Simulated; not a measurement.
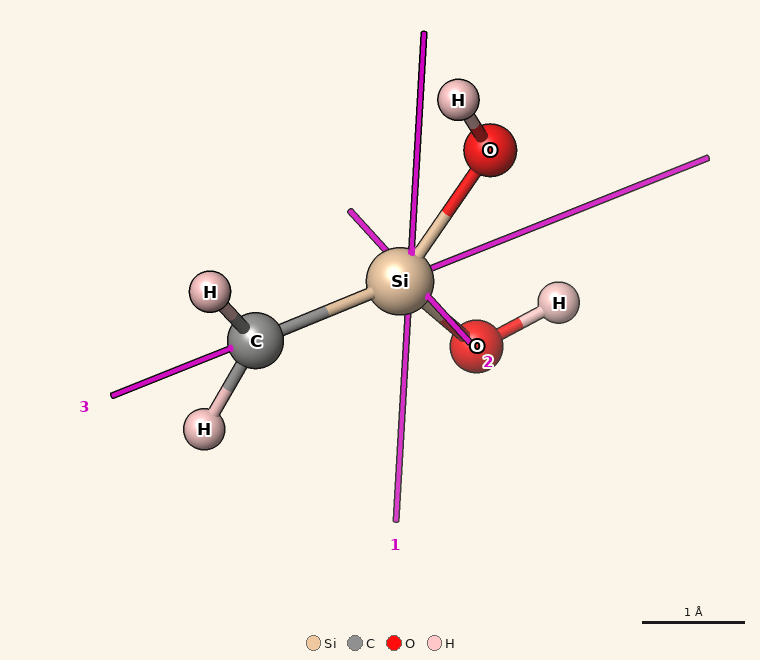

The three principal axes of inertia are drawn and numbered. Distant atoms are faded towards the background colour. The computed structure is the end point of a PBE0-D4/def2-TZVP optimisation. Masses are those of the most abundant isotopes; constants are for the rigid equilibrium geometry.

Which line is the a axis (least moment of inertia), which b and which c?

Answer. a is line 3, b is line 1, c is line 2; the moments are 62.1, 77.2, 139 u Å².

What kind of rotor is it, and what are its rotational constants in MHz?

Answer. An asymmetric top (Cs): A = 8132, B = 6543, C = 3626 MHz. Ray's parameter κ is 0.29, nearer the oblate limit.

The PBE0-D4/def2-TZVP relaxation behind this (8 atoms in its input) took 17 s of wall time on 4 threads of Arm Neoverse V1. The host was shared, so the time is rough. The program was a development build.
